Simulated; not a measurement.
# An O vacancy in wurtzite MgO, 95 atoms, charge +2, part 2 of 2

PAW. The steps go on from the part before.

## (3) HSE06 on the final geometry

File in.yaml:

```yaml
crystal:
  lattice:
    - [9.905818, 0.000000, 0.000000]
    - [0.000000, 11.438253, 0.000000]
    - [0.000000, 0.000000, 10.049646]
  atoms:
    - { symbol: Mg, position: [0.165842, 0.083585, 0.242377] }
    - { symbol: Mg, position: [0.166841, 0.082934, 0.744122] }
    - { symbol: Mg, position: [0.000553, 0.332618, 0.243873] }
    - { symbol: Mg, position: [0.000552, 0.332066, 0.744951] }
    - { symbol: Mg, position: [0.500563, 0.084419, 0.244189] }
    - { symbol: Mg, position: [0.500552, 0.085085, 0.744420] }
    - { symbol: Mg, position: [0.332070, 0.332019, 0.243914] }
    - { symbol: Mg, position: [0.329863, 0.331861, 0.747808] }
    - { symbol: Mg, position: [0.166963, 0.581904, 0.243957] }
    - { symbol: Mg, position: [0.164643, 0.581114, 0.747718] }
    - { symbol: Mg, position: [0.000561, 0.833005, 0.244274] }
    - { symbol: Mg, position: [0.000560, 0.832841, 0.743956] }
    - { symbol: Mg, position: [0.835265, 0.083600, 0.242387] }
    - { symbol: Mg, position: [0.834283, 0.082932, 0.744115] }
    - { symbol: Mg, position: [0.669027, 0.332030, 0.243932] }
    - { symbol: Mg, position: [0.671255, 0.331872, 0.747794] }
    - { symbol: Mg, position: [0.500566, 0.583042, 0.182863] }
    - { symbol: Mg, position: [0.500541, 0.582984, 0.759459] }
    - { symbol: Mg, position: [0.333922, 0.835708, 0.243887] }
    - { symbol: Mg, position: [0.334785, 0.837422, 0.747621] }
    - { symbol: Mg, position: [0.834130, 0.581929, 0.243971] }
    - { symbol: Mg, position: [0.836519, 0.581097, 0.747751] }
    - { symbol: Mg, position: [0.667190, 0.835689, 0.243873] }
    - { symbol: Mg, position: [0.666340, 0.837463, 0.747675] }
    - { symbol: Mg, position: [0.000559, 0.167722, 0.494030] }
    - { symbol: Mg, position: [0.000563, 0.166788, 0.993110] }
    - { symbol: Mg, position: [0.330084, 0.162908, 0.493104] }
    - { symbol: Mg, position: [0.332761, 0.164845, 0.995287] }
    - { symbol: Mg, position: [0.165668, 0.414665, 0.495685] }
    - { symbol: Mg, position: [0.165958, 0.415612, 0.996006] }
    - { symbol: Mg, position: [0.000558, 0.664312, 0.492423] }
    - { symbol: Mg, position: [0.000570, 0.666887, 0.997233] }
    - { symbol: Mg, position: [0.671026, 0.162918, 0.493123] }
    - { symbol: Mg, position: [0.668357, 0.164852, 0.995275] }
    - { symbol: Mg, position: [0.500536, 0.382719, 0.507706] }
    - { symbol: Mg, position: [0.500556, 0.407016, 0.994508] }
    - { symbol: Mg, position: [0.303941, 0.683166, 0.507181] }
    - { symbol: Mg, position: [0.325324, 0.671675, 0.994320] }
    - { symbol: Mg, position: [0.163783, 0.920136, 0.493085] }
    - { symbol: Mg, position: [0.165367, 0.917792, 0.995187] }
    - { symbol: Mg, position: [0.835430, 0.414683, 0.495677] }
    - { symbol: Mg, position: [0.835160, 0.415617, 0.996029] }
    - { symbol: Mg, position: [0.697175, 0.683190, 0.507325] }
    - { symbol: Mg, position: [0.675811, 0.671676, 0.994281] }
    - { symbol: Mg, position: [0.500557, 0.920436, 0.495216] }
    - { symbol: Mg, position: [0.500556, 0.919003, 0.996110] }
    - { symbol: Mg, position: [0.837337, 0.920131, 0.493059] }
    - { symbol: Mg, position: [0.835769, 0.917801, 0.995221] }
    - { symbol: O, position: [0.000554, 0.167215, 0.190809] }
    - { symbol: O, position: [0.000560, 0.166198, 0.691973] }
    - { symbol: O, position: [0.333509, 0.166348, 0.193175] }
    - { symbol: O, position: [0.333715, 0.167569, 0.690851] }
    - { symbol: O, position: [0.167467, 0.416664, 0.193536] }
    - { symbol: O, position: [0.166988, 0.416754, 0.693043] }
    - { symbol: O, position: [0.000555, 0.665703, 0.195344] }
    - { symbol: O, position: [0.000571, 0.665538, 0.690103] }
    - { symbol: O, position: [0.667599, 0.166363, 0.193166] }
    - { symbol: O, position: [0.667398, 0.167564, 0.690870] }
    - { symbol: O, position: [0.500543, 0.415287, 0.195331] }
    - { symbol: O, position: [0.500553, 0.419238, 0.695713] }
    - { symbol: O, position: [0.333172, 0.667675, 0.195318] }
    - { symbol: O, position: [0.337000, 0.665584, 0.695820] }
    - { symbol: O, position: [0.166653, 0.916203, 0.193295] }
    - { symbol: O, position: [0.167661, 0.915335, 0.690743] }
    - { symbol: O, position: [0.833632, 0.416675, 0.193563] }
    - { symbol: O, position: [0.834131, 0.416755, 0.693031] }
    - { symbol: O, position: [0.667958, 0.667683, 0.195250] }
    - { symbol: O, position: [0.664150, 0.665601, 0.695965] }
    - { symbol: O, position: [0.500555, 0.917308, 0.193975] }
    - { symbol: O, position: [0.500562, 0.917828, 0.692629] }
    - { symbol: O, position: [0.834460, 0.916212, 0.193325] }
    - { symbol: O, position: [0.833465, 0.915326, 0.690719] }
    - { symbol: O, position: [0.164754, 0.083636, 0.440505] }
    - { symbol: O, position: [0.166882, 0.082930, 0.941761] }
    - { symbol: O, position: [0.000530, 0.333745, 0.442169] }
    - { symbol: O, position: [0.000546, 0.333561, 0.942384] }
    - { symbol: O, position: [0.500547, 0.086015, 0.442878] }
    - { symbol: O, position: [0.500543, 0.084450, 0.942389] }
    - { symbol: O, position: [0.331396, 0.331715, 0.442602] }
    - { symbol: O, position: [0.332488, 0.332250, 0.943823] }
    - { symbol: O, position: [0.167898, 0.581318, 0.442818] }
    - { symbol: O, position: [0.166129, 0.582882, 0.943988] }
    - { symbol: O, position: [0.000552, 0.830494, 0.443317] }
    - { symbol: O, position: [0.000543, 0.832020, 0.942362] }
    - { symbol: O, position: [0.836322, 0.083642, 0.440513] }
    - { symbol: O, position: [0.834214, 0.082928, 0.941757] }
    - { symbol: O, position: [0.669669, 0.331721, 0.442622] }
    - { symbol: O, position: [0.668608, 0.332264, 0.943811] }
    - { symbol: O, position: [0.500550, 0.583142, 0.963679] }
    - { symbol: O, position: [0.333954, 0.836553, 0.442881] }
    - { symbol: O, position: [0.333731, 0.835232, 0.943885] }
    - { symbol: O, position: [0.833163, 0.581351, 0.442852] }
    - { symbol: O, position: [0.835007, 0.582874, 0.944002] }
    - { symbol: O, position: [0.667127, 0.836526, 0.442887] }
    - { symbol: O, position: [0.667378, 0.835255, 0.943925] }
  symmetry: { detect: false }
kpoints:
  mp_grid: { grid: [1, 1, 1], shift: [0.25, 0.25, 0.25] }
hamiltonian:
  xc: hse06
total_charge: 2
scf:
  occupations: { method: fermi_dirac, width: 0.01 }
output:
  forces: true
  eigenvalues: true
  populations: true
  charged_corrections: { epsilon: 8 }
  eigenstates: { kpoints: [[0.25, 0.25, 0.25]], e_range: [-6.0, 6.0], localisation: true }
```

Run with:

```sh
$ dft run in.yaml --threads 8 --pin off --max-ram 118750MiB --runs-dir r --events-out ev --progress --plain --backend cuda --devices 0, --max-vram 170GiB
```

From the report of the run (the log itself wasn't saved):

| item | value |
| --- | --- |
| plane waves | 22267 |
| k points | 1 |
| bands | 475 |
| electrons | 760 |
| SCF iterations | 15 |
| outer exchange loops | 2 |
| free energy (eV) | -119162.7675 |
| E at zero smearing (eV) | -119162.7675 |
| Fermi energy (eV) | 5.798 |
| largest force (eV/Å) | 0.172 on atom 37 |
| monopole term (eV) | 0.972 |

Run time: 23 s. Hardware: 1 × NVIDIA GB200 with 8 threads of Arm Neoverse-V2, shared host; peak host memory 4 GiB.

At the single k point (¼, ¼, ¼) the filled levels end at 3.714 eV and the empty ones begin at 7.881 eV, a spacing of 4.17 eV.

Frontier states and how far they spread:

| level (eV) | spin | filling | atoms sharing it | main element | its share | largest atom |
| --- | --- | --- | --- | --- | --- | --- |
| -0.29 | both | 2.00 | 23.3 | O | 0.91 | O78 (0.11) |
| -0.28 | both | 2.00 | 22.2 | O | 0.91 | O76 (0.11) |
| -0.26 | both | 2.00 | 17.3 | O | 0.91 | O86 (0.13) |
| -0.23 | both | 2.00 | 17.1 | O | 0.91 | O49 (0.14) |
| -0.16 | both | 2.00 | 28.7 | O | 0.92 | – |
| -0.10 | both | 2.00 | 25.6 | O | 0.92 | – |
| 0.00 | both | 2.00 | 22.2 | O | 0.92 | O49 (0.10) |
| 4.17 | both | 0.00 | 10.3 | Mg | 0.66 | Mg37 (0.17) |

The largest force by HSE06 is 0.17 eV/Å, on Mg37: the geometry is not this level's minimum.

## (4) The band

File in.yaml:

```yaml
crystal:
  lattice:
    - [9.905818, 0.000000, 0.000000]
    - [0.000000, 11.438253, 0.000000]
    - [0.000000, 0.000000, 10.049646]
  atoms:
    - { symbol: Mg, position: [0.165842, 0.083585, 0.242377] }
    - { symbol: Mg, position: [0.166841, 0.082934, 0.744122] }
    - { symbol: Mg, position: [0.000553, 0.332618, 0.243873] }
    - { symbol: Mg, position: [0.000552, 0.332066, 0.744951] }
    # ... 12 atom lines left out here ...
    - { symbol: Mg, position: [0.500566, 0.583042, 0.182863] }
    - { symbol: Mg, position: [0.500541, 0.582984, 0.759459] }
    # ... 16 atom lines left out here ...
    - { symbol: Mg, position: [0.500536, 0.382719, 0.507706] }
    # ... 1 atom line left out here ...
    - { symbol: Mg, position: [0.303941, 0.683166, 0.507181] }
    # ... 5 atom lines left out here ...
    - { symbol: Mg, position: [0.697175, 0.683190, 0.507325] }
    # ... 16 atom lines left out here ...
    - { symbol: O, position: [0.500553, 0.419238, 0.695713] }
    - { symbol: O, position: [0.333172, 0.667675, 0.195318] }
    - { symbol: O, position: [0.337000, 0.665584, 0.695820] }
    # ... 4 atom lines left out here ...
    - { symbol: O, position: [0.667958, 0.667683, 0.195250] }
    # ... 28 atom lines left out here ...
  symmetry: { detect: false }
kpoints:
  mp_grid: { grid: [1, 1, 1], shift: [0.25, 0.25, 0.25] }
hamiltonian:
  xc: pbesol
total_charge: 2
scf:
  occupations: { method: fermi_dirac, width: 0.01 }
neb:
  images: 5
  f_tol: 0.06
  max_iterations: 90
  relax_end_points: true
  final_atoms:
    - { symbol: Mg, position: [0.165842, 0.083585, 0.242377] }
    - { symbol: Mg, position: [0.166841, 0.082934, 0.744122] }
    - { symbol: Mg, position: [0.000553, 0.332618, 0.243873] }
    - { symbol: Mg, position: [0.000552, 0.332066, 0.744951] }
    # ... 12 atom lines left out here ...
    - { symbol: Mg, position: [0.500566, 0.583042, 0.182863] }
    - { symbol: Mg, position: [0.500541, 0.582984, 0.759459] }
    # ... 16 atom lines left out here ...
    - { symbol: Mg, position: [0.500536, 0.382719, 0.507706] }
    # ... 1 atom line left out here ...
    - { symbol: Mg, position: [0.303941, 0.683166, 0.507181] }
    # ... 5 atom lines left out here ...
    - { symbol: Mg, position: [0.697175, 0.683190, 0.507325] }
    # ... 16 atom lines left out here ...
    - { symbol: O, position: [0.500553, 0.419238, 0.695713] }
    - { symbol: O, position: [0.500000, 0.583330, 0.443180] }
    - { symbol: O, position: [0.337000, 0.665584, 0.695820] }
    # ... 4 atom lines left out here ...
    - { symbol: O, position: [0.667958, 0.667683, 0.195250] }
    # ... 28 atom lines left out here ...
```

Run with:

```sh
$ dft run in.yaml --threads 8 --pin off --max-ram 118750MiB --runs-dir r --events-out ev --progress --plain --backend cuda --devices 0, --max-vram 170GiB
```

Only the run's report was kept, not its log:

```
                           item             value
                    plane waves             22267
                       k points                 1
                          bands               475
                      electrons               760
SCF iterations of the last step                 7
               free energy (eV)      -118278.9086
        E at zero smearing (eV)      -118278.9086
              Fermi energy (eV)             6.359
           largest force (eV/Å)  0.031 on atom 61
```

It took 37 s on 1 × NVIDIA GB200 with 8 threads of Arm Neoverse-V2, shared host; peak host memory 2.7 GiB.

The converged band, image by image:

```csv
image,path (Å),energy (eV),O61: x,y,z (Å)
0,0.00,0.000,3.300,7.637,1.963
1,0.65,0.356,3.383,7.594,2.430
2,1.31,0.487,3.482,7.538,2.825
3,1.96,0.919,3.770,7.369,3.188
4,2.61,1.443,4.157,7.150,3.564
5,3.49,0.512,4.651,6.851,4.058
6,4.36,0.000,4.928,6.683,4.481
```

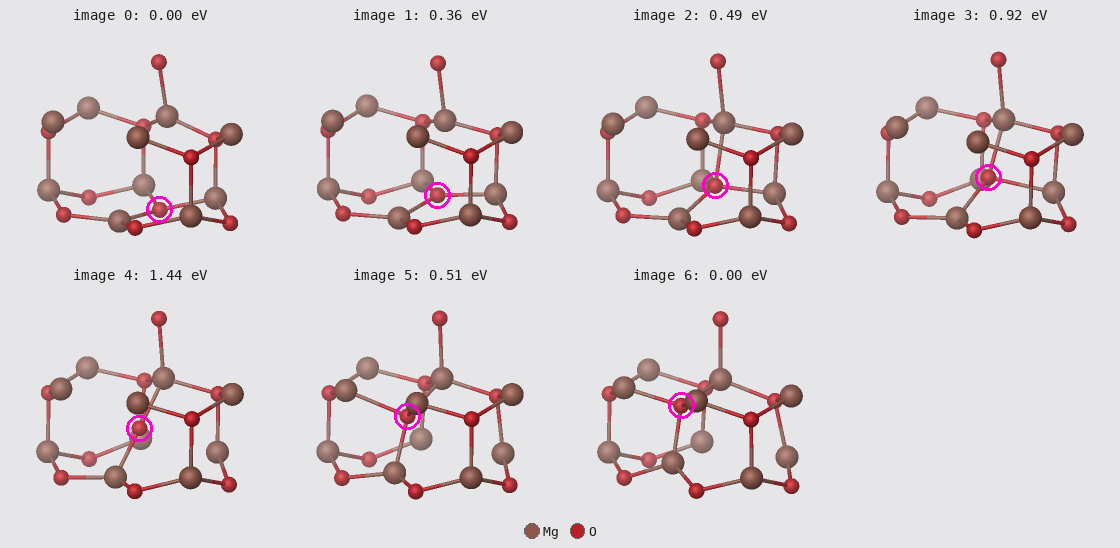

The atoms about the path in each image; O61 is ringed.

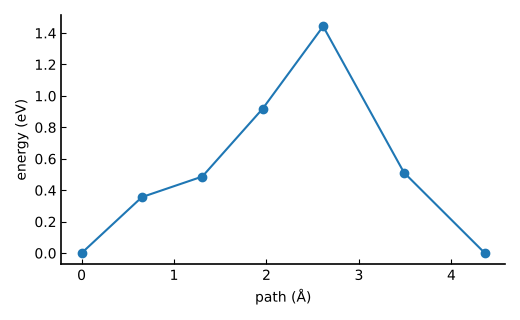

Energy along the path.

At the highest image the nearest atoms to O61 are Mg17 at 1.89 Å, Mg37 at 1.93 Å, Mg9 at 2.72 Å, Mg19 at 2.74 Å, O90 at 2.87 Å.

The barrier read from these images is 1.44 eV, at the single k point (¼, ¼, ¼) in a cell of 95 atoms; the order of the top was left open. The log doubts the barrier: the images may stand on different electronic states.

## (5) HSE06 single point

File in.yaml:

```yaml
crystal:
  lattice:
    - [9.905818, 0.000000, 0.000000]
    - [0.000000, 11.438253, 0.000000]
    - [0.000000, 0.000000, 10.049646]
  atoms:
    - { symbol: Mg, position: [0.167911, 0.080915, 0.243937] }
    - { symbol: Mg, position: [0.165069, 0.085477, 0.748253] }
    - { symbol: Mg, position: [0.001997, 0.331142, 0.241130] }
    - { symbol: Mg, position: [0.997192, 0.331246, 0.748274] }
    - { symbol: Mg, position: [0.502818, 0.083672, 0.241501] }
    - { symbol: Mg, position: [0.501883, 0.086492, 0.748162] }
    - { symbol: Mg, position: [0.333986, 0.329275, 0.243870] }
    - { symbol: Mg, position: [0.332262, 0.331223, 0.744112] }
    - { symbol: Mg, position: [0.166283, 0.572321, 0.270901] }
    - { symbol: Mg, position: [0.155598, 0.577931, 0.736476] }
    - { symbol: Mg, position: [0.004127, 0.831803, 0.244527] }
    - { symbol: Mg, position: [0.998376, 0.834689, 0.751640] }
    - { symbol: Mg, position: [0.836492, 0.082133, 0.244649] }
    - { symbol: Mg, position: [0.833308, 0.083348, 0.743444] }
    - { symbol: Mg, position: [0.672800, 0.329289, 0.243398] }
    - { symbol: Mg, position: [0.668197, 0.333042, 0.740139] }
    - { symbol: Mg, position: [0.518578, 0.574849, 0.204332] }
    - { symbol: Mg, position: [0.507788, 0.578553, 0.751742] }
    - { symbol: Mg, position: [0.342778, 0.843253, 0.271371] }
    - { symbol: Mg, position: [0.333589, 0.844887, 0.737141] }
    - { symbol: Mg, position: [0.842187, 0.581947, 0.243230] }
    - { symbol: Mg, position: [0.831486, 0.583442, 0.744222] }
    - { symbol: Mg, position: [0.671008, 0.835310, 0.244109] }
    - { symbol: Mg, position: [0.667871, 0.834882, 0.744479] }
    - { symbol: Mg, position: [0.998895, 0.168252, 0.494027] }
    - { symbol: Mg, position: [0.000766, 0.165161, 0.995076] }
    - { symbol: Mg, position: [0.331425, 0.163250, 0.494399] }
    - { symbol: Mg, position: [0.333513, 0.164980, 0.995225] }
    - { symbol: Mg, position: [0.162308, 0.410206, 0.500684] }
    - { symbol: Mg, position: [0.167939, 0.416120, 0.994287] }
    - { symbol: Mg, position: [0.990093, 0.670372, 0.499448] }
    - { symbol: Mg, position: [0.004829, 0.664540, 0.997682] }
    - { symbol: Mg, position: [0.667451, 0.166996, 0.492926] }
    - { symbol: Mg, position: [0.669925, 0.166050, 0.993387] }
    - { symbol: Mg, position: [0.494286, 0.404482, 0.489036] }
    - { symbol: Mg, position: [0.501148, 0.407166, 0.993586] }
    - { symbol: Mg, position: [0.317687, 0.675035, 0.507847] }
    - { symbol: Mg, position: [0.331076, 0.668196, 0.930021] }
    - { symbol: Mg, position: [0.157164, 0.922418, 0.501074] }
    - { symbol: Mg, position: [0.170486, 0.915006, 0.998241] }
    - { symbol: Mg, position: [0.833567, 0.417332, 0.493735] }
    - { symbol: Mg, position: [0.834193, 0.416038, 0.993185] }
    - { symbol: Mg, position: [0.669668, 0.675981, 0.487709] }
    - { symbol: Mg, position: [0.676604, 0.671188, 0.994147] }
    - { symbol: Mg, position: [0.504185, 0.923890, 0.501011] }
    - { symbol: Mg, position: [0.501325, 0.916650, 0.994533] }
    - { symbol: Mg, position: [0.834393, 0.919624, 0.495019] }
    - { symbol: Mg, position: [0.835960, 0.917621, 0.995362] }
    - { symbol: O, position: [0.002470, 0.164727, 0.192466] }
    - { symbol: O, position: [0.999421, 0.167169, 0.692420] }
    - { symbol: O, position: [0.334151, 0.164154, 0.192709] }
    - { symbol: O, position: [0.333801, 0.165482, 0.692887] }
    - { symbol: O, position: [0.171352, 0.418152, 0.193881] }
    - { symbol: O, position: [0.164784, 0.411825, 0.695896] }
    - { symbol: O, position: [0.015017, 0.662395, 0.198517] }
    - { symbol: O, position: [0.994406, 0.669638, 0.695381] }
    - { symbol: O, position: [0.670517, 0.164754, 0.191490] }
    - { symbol: O, position: [0.666875, 0.167790, 0.690561] }
    - { symbol: O, position: [0.504002, 0.408019, 0.190591] }
    - { symbol: O, position: [0.498709, 0.419818, 0.684703] }
    - { symbol: O, position: [0.419701, 0.625096, 0.354636] }
    - { symbol: O, position: [0.336030, 0.665368, 0.712288] }
    - { symbol: O, position: [0.176939, 0.909224, 0.198448] }
    - { symbol: O, position: [0.161562, 0.919160, 0.697297] }
    - { symbol: O, position: [0.835431, 0.416810, 0.191366] }
    - { symbol: O, position: [0.833702, 0.418164, 0.691668] }
    - { symbol: O, position: [0.679108, 0.668692, 0.190743] }
    - { symbol: O, position: [0.661243, 0.665694, 0.684867] }
    - { symbol: O, position: [0.501364, 0.913301, 0.194141] }
    - { symbol: O, position: [0.504352, 0.920683, 0.696135] }
    - { symbol: O, position: [0.837936, 0.915585, 0.193169] }
    - { symbol: O, position: [0.833724, 0.916162, 0.692826] }
    - { symbol: O, position: [0.164120, 0.084411, 0.441556] }
    - { symbol: O, position: [0.167512, 0.081298, 0.946250] }
    - { symbol: O, position: [0.997629, 0.334085, 0.439121] }
    - { symbol: O, position: [0.000993, 0.332658, 0.945983] }
    - { symbol: O, position: [0.500365, 0.085968, 0.439716] }
    - { symbol: O, position: [0.501691, 0.083711, 0.945879] }
    - { symbol: O, position: [0.328128, 0.330941, 0.441848] }
    - { symbol: O, position: [0.333833, 0.331998, 0.941313] }
    - { symbol: O, position: [0.156262, 0.581591, 0.465567] }
    - { symbol: O, position: [0.166887, 0.581053, 0.937444] }
    - { symbol: O, position: [0.998198, 0.833429, 0.442258] }
    - { symbol: O, position: [0.002705, 0.831384, 0.949883] }
    - { symbol: O, position: [0.833369, 0.084607, 0.442520] }
    - { symbol: O, position: [0.834954, 0.082701, 0.941242] }
    - { symbol: O, position: [0.665426, 0.336181, 0.441404] }
    - { symbol: O, position: [0.668273, 0.333104, 0.937708] }
    - { symbol: O, position: [0.501477, 0.582907, 0.961006] }
    - { symbol: O, position: [0.329849, 0.842598, 0.466231] }
    - { symbol: O, position: [0.335806, 0.834703, 0.938289] }
    - { symbol: O, position: [0.826728, 0.584283, 0.440772] }
    - { symbol: O, position: [0.836224, 0.583388, 0.942100] }
    - { symbol: O, position: [0.665811, 0.838193, 0.442010] }
    - { symbol: O, position: [0.668650, 0.833936, 0.941800] }
  symmetry: { detect: false }
kpoints:
  mp_grid: { grid: [1, 1, 1], shift: [0.25, 0.25, 0.25] }
hamiltonian:
  xc: hse06
total_charge: 2
scf:
  occupations: { method: fermi_dirac, width: 0.01 }
output:
  forces: true
  eigenvalues: true
  populations: true
  charged_corrections: { epsilon: 8 }
  eigenstates: { kpoints: [[0.25, 0.25, 0.25]], e_range: [-6.0, 6.0], localisation: true }
```

Run with:

```sh
$ dft run in.yaml --threads 8 --pin off --max-ram 118750MiB --runs-dir r --events-out ev --progress --plain --backend cuda --devices 0, --max-vram 170GiB
```

Only the run's report was kept, not its log:

```
                   item             value
            plane waves             22267
               k points                 1
                  bands               475
              electrons               760
         SCF iterations                16
   outer exchange loops                 2
       free energy (eV)      -119161.1562
E at zero smearing (eV)      -119161.1562
      Fermi energy (eV)             6.022
   largest force (eV/Å)  0.187 on atom 43
     monopole term (eV)             0.972
```

Run time: 24 s. Hardware: 1 × NVIDIA GB200 with 8 threads of Arm Neoverse-V2, shared host; peak host memory 4 GiB.

Spacing of the frontier levels at the single k point (¼, ¼, ¼): 4.57 eV (3.738 to 8.305 eV).

The states next to the gap (eigenstates.tsv), from the top filled level:

| level (eV) | spin | filling | atoms sharing it | main element | its share | largest atom |
| --- | --- | --- | --- | --- | --- | --- |
| -0.28 | both | 2.00 | 26.8 | O | 0.91 | – |
| -0.27 | both | 2.00 | 18.4 | O | 0.91 | O86 (0.12) |
| -0.23 | both | 2.00 | 18.9 | O | 0.91 | O50 (0.12) |
| -0.16 | both | 2.00 | 30.8 | O | 0.92 | – |
| -0.12 | both | 2.00 | 24.3 | O | 0.92 | – |
| -0.04 | both | 2.00 | 5.3 | O | 0.93 | O61 (0.41) |
| 0.00 | both | 2.00 | 24.7 | O | 0.93 | – |
| 4.57 | both | 0.00 | 20.3 | Mg | 0.59 | Mg9 (0.10) |

## (6) Summary of results

This closing draws on all 2 parts.

| level | time | top filled to lowest empty (eV) |
| --- | --- | --- |
| PBEsol, relaxation | 5.7 s (GPU) | 2.76 |
| HSE06 | 23 s (GPU) | 4.17 |
| HSE06, at the band's top | 24 s (GPU) | 4.57 |

```
                   quantity                             value
                 relaxation  7 recorded steps, 3.31 eV gained
              largest shift                     0.64 Å (Mg17)
barrier forwards, backwards                     1.44, 1.44 eV
                       jump                       O by 3.15 Å
            band iterations                                 8
    top less start by HSE06                           1.61 eV
```

The relaxation lowers the energy by 3.31 eV; the largest shift is 0.64 Å (Mg17). The PBEsol barrier is 1.44 eV forwards and 1.44 eV back, about 56 times kT at 300 K, without charge corrections. The cell's size and k points aren't converged for it. The program's check left the order of the top open. On the same two geometries HSE06 gives 1.61 eV. At the same k points, PBEsol gives a spacing 1.40 eV smaller than the 4.17 eV of HSE06. In a defect cell this spacing can involve defect levels, so it need not be the gap.
